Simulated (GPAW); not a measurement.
# Magnetic state of Fe2 W3 Fe2 001 from several starts, part 2 of 2

Aim: find out whether Fe2 W3 Fe2 001 carries moments, and which collinear order costs least.

GPAW 26.7.0; PBE; plane waves with GPAW's PAW setups, scalar-relativistic.

So far. Step 2 (Order 1, typed as ferro ++++): After 48 cycles the largest moment stands at 2.81 μB.

### Step 3. Start 2: antiferro ++--

Reversing part of the moments tests the sign of the couplings between them.

Contents of order2.py:

```python
import json
import numpy as np
from ase import Atoms
from ase.parallel import paropen, parprint
from gpaw import GPAW

atoms = Atoms(['Fe', 'Fe', 'W', 'W', 'W', 'Fe', 'Fe'],
    cell=[[3.165, 0.0, 0.0],
         [0.0, 3.165, 0.0],
         [0.0, 0.0, 20.280736]],
    scaled_positions=[[0.0, 0.0, 0.295847],
         [0.5, 0.5, 0.35393],
         [0.0, 0.0, 0.421981],
         [0.5, 0.5, 0.5],
         [0.0, 0.0, 0.578019],
         [0.5, 0.5, 0.64607],
         [0.0, 0.0, 0.704153]],
    pbc=True,
    magmoms=[2.6, 2.6, 0.0, 0.0, 0.0, -2.6, -2.6])
atoms.calc = GPAW(mode={'name': 'pw', 'ecut': 450},
    xc='PBE',
    kpts={'size': (20, 20, 1), 'gamma': True},
    occupations={'name': 'fermi-dirac', 'width': 0.05},
    convergence={'density': 1e-05, 'energy': 1e-05},
    maxiter=200,
    mixer={'name': 'pulay', 'beta': 0.03, 'nmaxold': 8, 'weight': 100},
    symmetry={'tolerance': 1e-4},
    txt='order2.txt')
e = atoms.get_potential_energy(force_consistent=True)
res = {'free_energy': e, 'energy_sigma0': atoms.get_potential_energy(), 'fermi_energy': atoms.calc.get_fermi_level()}
res['moments'] = atoms.get_magnetic_moments().tolist()
res['total'] = atoms.get_magnetic_moment()
parprint('site moments (muB):', np.round(res['moments'], 3))
parprint(f"total moment: {res['total']:.3f} muB")
parprint(f'free energy: {e:.6f} eV')
atoms.calc.write('order2.gpw')
with paropen('results.json', 'w') as f:
    json.dump(res, f)
```

The run is started by

```sh
$ OMP_NUM_THREADS=1 mpirun -n 4 gpaw python order2.py > order2.log
```

Numbers of over 12 decimals in the logs are rounded to 6 here.

Output:

```text
site moments (muB): [ 2.803  1.82  -0.198 -0.     0.198 -1.82  -2.803]
total moment: 0.000 muB
free energy: -66.879882 eV

--- order2.txt ---
Input parameters:
  mode=PW(ecut=450),
  convergence={'density': 1e-05, 'energy': 1e-05},
  kpts=MonkhorstPack(size=(20, 20, 1), gamma=True),
  maxiter=200,
  mixer=Pulay(name='pulay', nmaxold=8, beta=0.03, weight=100, sigma=0.015, g_ss=None),
  occupations=Occupations(name='fermi-dirac', width=0.05),
  symmetry=Symmetry(tolerance=0.0001),
  xc=XC(name='PBE')

Diagonalizing LCAO Hamiltonian
Converting LCAO to pw mode
   .-------.
  /|       |
 * |       |
 | |       |
 | |       |
 | |       |
 | |       |
 | |       |
 | |       |
 Fe|       |
 | |  Fe   |
 | |       |
 | |       |
 W |  W    |
 | |       |
 | |       |
 W |       |
 | |  Fe   |
 | |       |
 | |       |
 Fe|       |
 | |       |
 | |       |
 | |       |
 | |       |
 | .-------.
 |/       /
 *-------*

Atoms  # Å, Bohr magnetons
|   | symbol |        x |        y |         z |    initial magnetic moments |
|---|--------|----------|----------|-----------|-----------------------------|
| 0 |     Fe | 0.000000 | 0.000000 |  5.999995 | ( 0.0000,  0.0000,  2.6000) |
| 1 |     Fe | 1.582500 | 1.582500 |  7.177961 | ( 0.0000,  0.0000,  2.6000) |
| 2 |      W | 0.000000 | 0.000000 |  8.558085 | ( 0.0000,  0.0000,  0.0000) |
| 3 |      W | 1.582500 | 1.582500 | 10.140368 | ( 0.0000,  0.0000,  0.0000) |
| 4 |      W | 0.000000 | 0.000000 | 11.722651 | ( 0.0000,  0.0000,  0.0000) |
| 5 |     Fe | 1.582500 | 1.582500 | 13.102775 | ( 0.0000,  0.0000, -2.6000) |
| 6 |     Fe | 0.000000 | 0.000000 | 14.280741 | ( 0.0000,  0.0000, -2.6000) |

Unit cell  # Å
| periodic |        x |        y |         z |   lengths |    angles |
|----------|----------|----------|-----------|-----------|-----------|
|      yes | 3.165000 | 0.000000 |  0.000000 |  3.165000 | 90.000000 |
|      yes | 0.000000 | 3.165000 |  0.000000 |  3.165000 | 90.000000 |
|      yes | 0.000000 | 0.000000 | 20.280736 | 20.280736 | 90.000000 |

Number of symmetries: 8

BZ-sampling:
  Number of BZ points: 400
  Number of IBZ points: 66

  Monkhorst-Pack size: [20, 20, 1]
  Monkhorst-Pack shift: [0.025, 0.025, 0.0]

Plane wave coefficients: 4479
Cutoff: 450.000000 eV

Spin-components: 2 (collinear spins)
Bands:           49
Projectors:      42
Spin-degeneracy: 1
Datatype:        complex128

Parallelization:
  kpt:    4
  domain: 1
  band:   1

Density:
  Valence electrons: 74.0
  Components: 2
  Grid points: [ 16  16 100]
  Charge: 0.0  # |e|

Potential:
  Grid points: [ 16  16 100]

[... setups left out ...]
Reference energy: -1454792.833365  # eV

eigensolver:
  PPCG
  Converge bands: occupied
  niter=2

density mixing:
  Pulay-Mixer
  Linear mixing parameters: 0.03
  Old densities: 8
  Fourier metric: weight=100, sigma=0.015

occupation numbers:
  Fermi-Dirac:
    width: 0.0500  # eV

poisson solver:
  ecut: 3600.000000  # eV

xc functional:
  name: PBE with 2 nearest neighbor stencil

convergence criteria:
- Maximum integral of absolute [dens]ity change: 1e-05 electrons / valence electron
- Maximum [total energy] change in last 3 cyles: 1e-05 eV / valence electron
- Maximum integral of absolute [eigenst]ate change: 4e-08 eV^2 / valence electron
maximum number of iterations: 200

SCF iterations
|iter     |      energy | eigst |  dens |  magmom |
|---------|-------------|-------|-------|---------|
|iter:   1|       0s |  -69.207448 | +0.27 |       |  +0.0000|
|iter:   2|      10s |  -68.488867 | -1.23 | -0.91 |  -0.0000|
|iter:   3|      22s |  -67.849382 | -1.69 | -0.98 |  +0.0000|
|iter:   4|      33s |  -67.522594 | -2.18 | -1.05 |  +0.0000|
|iter:   5|      44s |  -66.624495 | -0.70 | -1.08 |  +0.0000|
|iter:   6|      55s |  -66.697810 | -1.84 | -1.28 |  +0.0000|
|iter:   7|      66s |  -66.820478 | -1.73 | -1.26 |  +0.0000|
|iter:   8|      76s |  -66.626179 | -1.69 | -1.34 |  -0.0000|
|iter:   9|      87s |  -66.687406 | -2.38 | -1.50 |  +0.0000|
|iter:  10|      99s |  -66.731170 | -2.29 | -1.54 |  -0.0001|
[... 31 iterations left out ...]
|iter:  42|     440s |  -66.847079c| -7.69c| -4.05 |  +0.0000|
|iter:  43|     446s |  -66.847078c| -7.63c| -4.06 |  +0.0000|
|iter:  44|     457s |  -66.847076c| -7.24 | -4.11 |  +0.0000|
|iter:  45|     468s |  -66.847072c| -7.58c| -4.28 |  +0.0000|
|iter:  46|     473s |  -66.847071c| -8.14c| -4.54 |  +0.0000|
|iter:  47|     478s |  -66.847071c| -8.18c| -4.58 |  +0.0000|
|iter:  48|     483s |  -66.847070c| -8.22c| -4.66 |  +0.0000|
|iter:  49|     488s |  -66.847069c| -8.02c| -4.71 |  +0.0000|
|iter:  50|     493s |  -66.847068c| -8.22c| -4.92 |  +0.0000|
|iter:  51|     498s |  -66.847068c| -8.42c| -5.06c|  +0.0000|

Converged in 51 steps
Energy contributions relative to reference atoms: (reference = -1454792.833365)

Energy contributions:
  Kinetic:          40.103109
  Coulomb:         -41.906152
  Zero:              0.492260
  External:          0.000000
  Xc:              -65.503471
  Entropy:          -0.065629
  Spinorbit:         0.000000
  ----------------------------
  Free energy:     -66.879882
  Extrapolated:    -66.847068

dipole moment: (-39.002037, -39.002037, -0.000339)  # |e|*Ang

Total magnetic moment: (0.000000, 0.000000, 0.000001)

Local magnetic moments
|        x |        y |         z |
|----------|----------|-----------|
| 0.000000 | 0.000000 |  2.803119 |  # Fe   0
| 0.000000 | 0.000000 |  1.820279 |  # Fe   1
| 0.000000 | 0.000000 | -0.198334 |  # W    2
| 0.000000 | 0.000000 | -0.000000 |  # W    3
| 0.000000 | 0.000000 |  0.198335 |  # W    4
| 0.000000 | 0.000000 | -1.820278 |  # Fe   5
| 0.000000 | 0.000000 | -2.803119 |  # Fe   6

Fermi level: 3.779
Eigenvalues  # (at kpt = [-0.000, -0.000, 0.000])
| band index |      eig [eV] | occ [0-1] |      eig [eV] | occ [0-1] |
|------------|---------------|-----------|---------------|-----------|
|          0 |       -70.172 |     1.000 |       -70.172 |     1.000 |
|        ... |               |           |               |           |
|         30 |         2.747 |     1.000 |         2.747 |     1.000 |
|         31 |         2.747 |     1.000 |         2.747 |     1.000 |
|         32 |         2.753 |     1.000 |         2.753 |     1.000 |
|         33 |         2.800 |     1.000 |         2.800 |     1.000 |
|         34 |         3.195 |     1.000 |         3.195 |     1.000 |
|         35 |         3.195 |     1.000 |         3.195 |     1.000 |
|         36 |         3.721 |     0.762 |         3.721 |     0.762 |
|         37 |         3.721 |     0.762 |         3.721 |     0.762 |
|         38 |         3.820 |     0.308 |         3.820 |     0.308 |
|         39 |         3.850 |     0.195 |         3.850 |     0.195 |
|         40 |         4.368 |     0.000 |         4.368 |     0.000 |
|         41 |         4.461 |     0.000 |         4.461 |     0.000 |
|         42 |         4.779 |     0.000 |         4.779 |     0.000 |
|         43 |         4.779 |     0.000 |         4.779 |     0.000 |
|         44 |         4.939 |     0.000 |         4.939 |     0.000 |
|         45 |         5.486 |     0.000 |         5.486 |     0.000 |
|        ... |               |           |               |           |
|         48 |         6.799 |     0.000 |         6.799 |     0.000 |

No gap
No difference between direct/indirect transitions
```

Run time: 8.6 min. Hardware: 4 MPI ranks of Arm Neoverse V1, shared host; peak memory 1.5 GiB; 34 min of CPU time.

Spin moment in the augmentation sphere by atom:

```
atom  spin moment in the augmentation sphere (μB)
 Fe1                                         2.80
 Fe2                                         1.82
  W3                                        -0.20
  W4                                         0.00
  W5                                         0.20
 Fe6                                        -1.82
 Fe7                                        -2.80
```

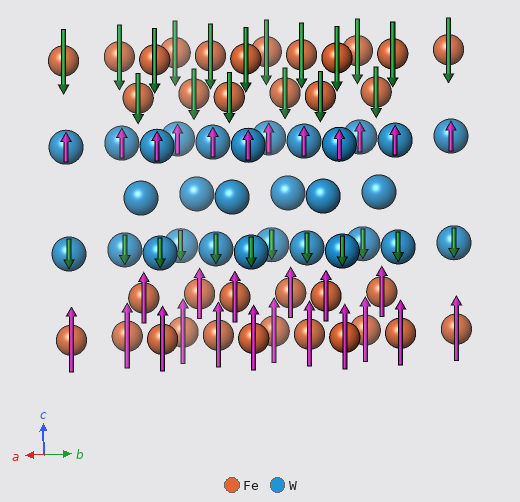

Spin moment in the augmentation sphere as arrows, the longest 2.80 μB. Up and down stand for the sign. Arrows give size and sign along the axis of quantisation, drawn up and down the page. Each arrow also spans its atom, so small moments look longer than they are. The two directions have two colours. 2×3×1 cells are drawn. Some periodic images of atoms are drawn too.

This step gave:

* magnetization: 0 μB
* final state: antiferromagnetic

It lies 12.0 meV a seeded atom over the first start, and its largest moment is 2.80 μB against 2.81 μB.

### Step 4. The states side by side

These are free energies at a smearing of 0.05 eV, so its entropy term is in the differences. They are divided by the number of seeded atoms, so that cells of unlike size compare.

Orders:

```
         start        final state  typed order kept  energy over the lowest (meV a seeded atom)  largest site moment (μB)  net moment (μB a primitive cell)  mesh matched  CPU time (s)
    ferro ++++      ferromagnetic               yes                                           0                     2.814                             9.338           yes          2288
antiferro ++--  antiferromagnetic               yes                                       12.05                     2.803                                 0           yes          2068
```

### Step 5. Outcome

| Property | Result |
| --- | --- |
| lowest state found | ferromagnetic (typed ferro ++++) |
| largest site moment | 2.81 μB |
| next state | antiferromagnetic, 12.0 meV a seeded atom higher |

The lowest state found is ferromagnetic, reached from the start ferro ++++, with moments up to 2.81 μB. The next state costs 12 meV a seeded atom. Only 2 starts are shown; other collinear patterns, canted and longer-period orders are not.

[Logs and program files are shortened in this print: banners, set-up blocks, solver, clock and traceback lines can be left out without a mark of their own.]

[Logs are printed without paths, hosts, clocks, repeated set-up lines and the standing remarks that a program may print on its own settings, such as how far it seeks lower states.]

[Hosts, paths, dates, database ids (printed as entryN), source tags and the programs' standing remarks are cut or masked in the printed files.]

[Where a cell is said to come from a database of computed structures, the database is the Materials Project.]
